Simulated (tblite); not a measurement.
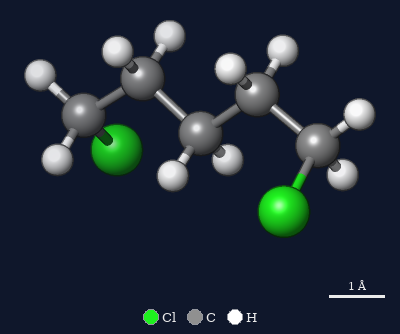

C5H10Cl2, before the relaxation. Style: ball-and-stick. Shown from a free direction.

All numbers below come from GFN2-xTB geometry optimisation, gas phase (tblite 0.8.0).

```xyz
17

Cl    2.9408    1.4612   -0.7697
C     2.4576    0.4135    0.5744
C     1.2887   -0.4887    0.2287
C    -0.0246    0.3000    0.0043
C    -1.1907   -0.6580   -0.2782
C    -2.5067    0.0700   -0.5664
Cl   -3.1208    0.9029    0.8791
H     3.3402   -0.1987    0.8383
H     2.2373    1.0414    1.4457
H     1.5104   -1.0731   -0.6668
H     1.1307   -1.2047    1.0404
H    -0.2403    0.8809    0.9120
H     0.0808    0.9972   -0.8103
H    -0.9345   -1.2588   -1.1707
H    -1.3253   -1.3498    0.5488
H    -2.3842    0.8176   -1.3432
H    -3.2665   -0.6406   -0.8764
```

Predict the outcome.

After 33 geometry steps the energy has fallen by 4.41 kJ/mol. Cl1 moves most after the best rigid fit: 0.099 Å. Largest moves by element: Cl 0.099 Å, H 0.063 Å, C 0.039 Å. Near-neighbour distances that change, for instance: C3–C4 1.548 → 1.526 Å, C2–H8 1.106 → 1.090 Å, Cl1–C2 1.771 → 1.786 Å, C4–H13 1.077 → 1.092 Å. Among the angles between lasting bonds that change: H8–C2–H9 106.7° → 109.9°, Cl1–C2–H9 108.6° → 106.6°.

Final geometry:

```xyz
17

Cl    2.8437    1.4716   -0.7882
C     2.4352    0.4124    0.5907
C     1.2760   -0.5077    0.2486
C    -0.0211    0.2617    0.0128
C    -1.1832   -0.6747   -0.3083
C    -2.4750    0.0808   -0.5681
Cl   -3.0345    0.9222    0.9045
H     3.3366   -0.1545    0.8216
H     2.1855    1.0689    1.4240
H     1.5254   -1.0905   -0.6403
H     1.1449   -1.2032    1.0815
H    -0.2639    0.8427    0.9042
H     0.1208    0.9599   -0.8141
H    -0.9501   -1.2557   -1.2041
H    -1.3315   -1.3735    0.5174
H    -2.3377    0.8468   -1.3312
H    -3.2781   -0.5950   -0.8611
```

After the run, drawn alike:

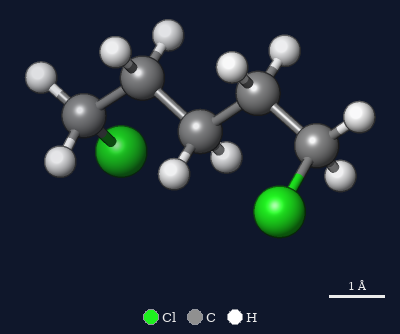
